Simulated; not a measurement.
# LaGa2: what a guessed cell relaxes into, part 2 of 2

Aim: relax a trial structure of LaGa2 and see where it ends.

DFT PBE, scalar-relativistic, plane waves, PAW. Earlier steps stand in the parts before.

## 4. Relaxation on the finer mesh

The end of the coarse run is made exact in the group found at a tolerance of 0.06 Å and reduced to its primitive cell.

Input file input.yaml:

```yaml
crystal:
  lattice:
    - [0.0, 3.5228824008, 3.5228824008]
    - [3.5228824008, 0.0, 3.5228824008]
    - [3.5228824008, 3.5228824008, 0.0]
  atoms:
    - { symbol: La, position: [0.0, 0.0, 0.0] }
    - { symbol: Ga, position: [0.25, 0.25, 0.25] }
    - { symbol: Ga, position: [0.75, 0.75, 0.75] }
basis:
  ecutwfc: 420
kpoints:
  mp_grid: { grid: [12, 12, 12] }
hamiltonian:
  xc: pbe
scf:
  occupations: { method: gaussian, width: 0.1 }
output:
  forces: true
  stress: true
  eigenvalues: true
  write_density: true
  write_potential: true
  elf: true
  volumetric_format: npy
relax:
  adjacent_minimum: "off"
  f_tol: 0.01
  max_steps: 80
  cell: { stress_tol: 0.05 }
```

Command:

```sh
dft run input.yaml --threads 1 --pin off --max-ram 2048MiB --backend cpu --events-out ev --progress --plain --runs-dir out
```

The program printed, shortened:

```text
Warning: RAYON_NUM_THREADS=1 ignored (pool sized by the plan → 1); use --threads N
[...]
Pseudopotentials: kind: paw
Pseudopotential: La, paw, valence charge 11, recommended cutoff 420 eV (normal), La.paw
Pseudopotential: Ga, paw, valence charge 13, recommended cutoff 420 eV (normal), Ga.paw
Functional definition: PBE
[...]
Crystal: 3 atoms, lattice volume = 87.443 Å³
Basis set: ecut = 420 eV, 1687 PW (Γ), exchange–correlation on 72×72×72 points (8 copies of the dense FFT grid, shifted against one another)
Bands: 23, of which v1, the nominal top of the filled ones, is band 19 counted from 1 (18 counted from 0)
Symmetry: 48 space group operations
Space group: Fm-3m (ITA 225), of the structure as read, at distance tolerance 4.4e-5 Å
k-points: 72 of 1728
[...]
SCF iter   1: F=—  HF=-13816.392044 eV  |F-HF|=—  |Δ(HF+E_count)|=         —  Δρ=1.64e-3  dr2=3.19e-3  ethr=1.77e-3  ⟨swp⟩=4.1  Hψ=6360  notcnv=0
[...]
  atom   3  Ga     0.00000000    -0.00000000    -0.00000000
[...]
--- Stress (GPa, compression-positive) ---
       -0.015199      -0.000000      -0.000000
       -0.000000      -0.015199      -0.000000
       -0.000000      -0.000000      -0.015199
  P = ⅓ Tr σ = -0.0152 GPa (-0.152 kbar)
--- Band table (eV; the first three rows and the last of 72) ---
[... band rows left out ...]
[...]
--- Relaxed structure (2 steps of the walk, 2 accepted, 1 SCFs on fresh bases) ---
  F+E_penalty+E_count = -13816.39248038 eV   max|allowed force component| = 2.313e-17 eV/Å   (the final SCF, on the basis selected at the relaxed cell)
  cell:  # Å, volume = 87.8726 Å³
    - [6.369215041119488e-35, 3.5286443850572438, 3.5286443850572438]
    - [3.5286443850572438, -7.006136545231436e-35, 3.5286443850572438]
    - [3.5286443850572438, 3.5286443850572438, -3.1846075205597433e-35]
  atoms:
    - { symbol: La, position: [5.979438530775776e-36, 3.5117337402968843e-36, -4.650674412825603e-36] }
    - { symbol: Ga, position: [0.25, 0.25, 0.25] }
    - { symbol: Ga, position: [0.75, 0.75, 0.75] }
```

Wall time 31 s (1 thread of Arm Neoverse V2, shared host); peak memory 0.45 GiB.

Relaxation path:

```
step  energy from step 1 (eV/cell)  largest force component (eV/Å)  pressure (GPa)  volume (Å³)
   1                        0.0000                          0.0000            0.18        87.44
   2                       -0.0002                          0.0000           -0.01        87.87
   3                       -0.0002                          0.0000           -0.02        87.87
```

Step 1 is the start. Step 3 repeats the geometry before it on a plane-wave basis chosen anew for that cell, so its energy need not be comparable with the rows above.

Lengths and angles in the start's conventional setting:

|  | before | after | change |
| --- | --- | --- | --- |
| a (Å) | 7.046 | 7.057 | +0.2 % |
| b (Å) | 7.046 | 7.057 | +0.2 % |
| c (Å) | 7.046 | 7.057 | +0.2 % |
| volume (Å³/atom) | 29.15 | 29.29 | +0.5 % |
| shortest distance (Å) | 3.051 | 3.056 | +0.2 % |
| space group (0.01 Å) | Fm-3m | Fm-3m | same |

The run keeps the 48 symmetry operations of the start, so it could not have lowered the symmetry.

The maps below are laid out on this run's own conventional cell (a, b, c = 7.057, 7.057, 7.057 Å).

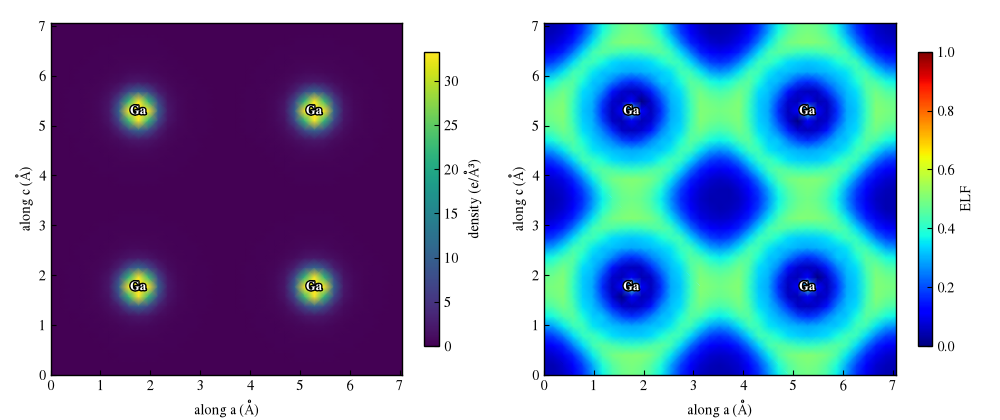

Density (left) and ELF (right) in a lattice plane of the grid's cell (edges 7.06 and 7.06 Å, at 0.250 of the third edge), which holds Ga. Only atoms in the plane are labelled; the density scale stops at 33.28 e/Å³. Both are smooth fields of the valence electrons: close to the nuclei they are not physical.

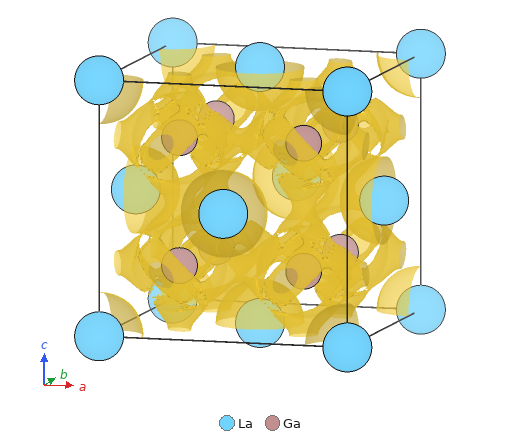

Surface of ELF = 0.45, drawn in one cell.

The highest ELF values outside the cores: 0.51 beside Ga, off the lines to its neighbours, 1.4 Å from Ga.

## 5. Variant: starting moments, spin_polarized true

Input file input.yaml:

```yaml
crystal:
  lattice:
    - [0.0, 3.5286443851, 3.5286443851]
    - [3.5286443851, 0.0, 3.5286443851]
    - [3.5286443851, 3.5286443851, 0.0]
  atoms:
    - { symbol: La, position: [0.0, 0.0, 0.0], spin: 0.2 }
    - { symbol: Ga, position: [0.25, 0.25, 0.25], spin: 0.2 }
    - { symbol: Ga, position: [0.75, 0.75, 0.75], spin: 0.2 }
basis:
  ecutwfc: 420
kpoints:
  mp_grid: { grid: [12, 12, 12] }
hamiltonian:
  xc: pbe
scf:
  occupations: { method: gaussian, width: 0.1 }
output:
  forces: true
  eigenvalues: true
  stress: true
magnetization:
  spin_polarized: true
```

Command:

```sh
dft run input.yaml --threads 1 --pin off --max-ram 2048MiB --backend cpu --events-out ev --progress --plain --runs-dir out
```

The program printed, shortened:

```text
Warning: RAYON_NUM_THREADS=1 ignored (pool sized by the plan → 1); use --threads N
[...]
[... 4 set-up lines as earlier in the session ...]
[...]
Crystal: 3 atoms, lattice volume = 87.873 Å³
Basis set: ecut = 420 eV, 1759 PW (Γ), exchange–correlation on 72×72×72 points (8 copies of the dense FFT grid, shifted against one another)
Bands: 23, of which v1, the nominal top of the filled ones, is band 19 counted from 1 (18 counted from 0)
[... 2 set-up lines as earlier in the session ...]
Magnetic group: BNS 225.116 (UNI 1618), of the structure as read, at distance tolerance 4.4e-5 Å
k-points: 72 of 1728
[...]
Starting moments: Σ|m| = 0.6 μB on 3 of 3 sites
[...]
WARN: the starting moments were not kept: the SCF closed with an absolute magnetisation of 2.8e-6 μB, where they sum to 0.6 μB in size (3 sites). That is at most 0.1 of that sum. Measured as dr2_m measures the in/out step, that magnetisation stands 2.7e-13 eV from none, at or under the [...]
SCF converged after 11 iterations
Magnetization: 0.0000 μB (18.5000 up, 18.5000 down)
Absolute magnetization: 0.0000 μB (∫|ρ↑−ρ↓|, with the PAW one-centre terms)
Spin contamination: 0.0000 ħ² per cell (⟨S²⟩ above its minimum at these occupations)
Per-site moments (μB) at R_I (Å): [(4.1584040672011225e-7, 1.260556967347392), (4.3453851813216927e-7, 1.260556967347392), (4.345385179699258e-7, 1.260556967347392)]
Free energy (F): -13816.392480 eV
[...]
E sigma→0 (E₀):  -13816.386700 eV
Entropy (-TS):   -0.011560 eV (-3.853 meV/atom)
Fermi energy:    7.856489 eV
[...]
--- Forces (eV/Å), atoms counted from 1 ---
  atom   1  La    -0.00000000    -0.00000000    -0.00000000
  atom   2  Ga     0.00000000    -0.00000000    -0.00000000
  atom   3  Ga    -0.00000000     0.00000000     0.00000000
[...]
--- Stress (GPa, compression-positive) ---
       -0.015197       0.000000      -0.000000
        0.000000      -0.015197       0.000000
       -0.000000      -0.000000      -0.015197
  P = ⅓ Tr σ = -0.0152 GPa (-0.152 kbar)
--- Band table (eV; the first three rows and the last of 144) ---
[... band rows left out ...]
[...]
```

Wall time 27 s (1 thread of Arm Neoverse V2, shared host); peak memory 0.53 GiB.

```csv
run,ending,energy change,pressure (GPa),gap (eV),force (eV/Å),cycles,time
step 4,converged,0,0.0,0.00,0.00,-,31 s
variant,converged,0.0 meV/atom,0.0,0.00,0.00,11,27 s
```

With the changed spin polarisation the energy stays within 0.5 meV/atom: no moment survives, so both runs end on the same non-magnetic state.

## 6. Outcome

This closing draws on all 2 parts. Changes of volume or cell count from the first structure of part 1.

```
                              quantity                                                                      value
symmetry at the end (tolerance 0.05 Å)                                                space group Fm-3m (No. 225)
                     conventional cell  a = 7.057 Å, b = 7.057 Å, c = 7.057 Å, α = 90.00°, β = 90.00°, γ = 90.00°
                                volume                                                              29.29 Å³/atom
              energy over the elements                                                              -0.08 eV/atom
                       gap on the mesh                                                               none (metal)
```

What this shows: The space group Fm-3m (No. 225) is kept, and the volume per atom grows by 40.6 % from the first guess. A negative formation energy is needed for stability but isn't enough; other structures and compounds were not set against it here. No finished test with a distortion of lower symmetry is shown, so the end may be a saddle point. Spin-orbit coupling is left out for La.
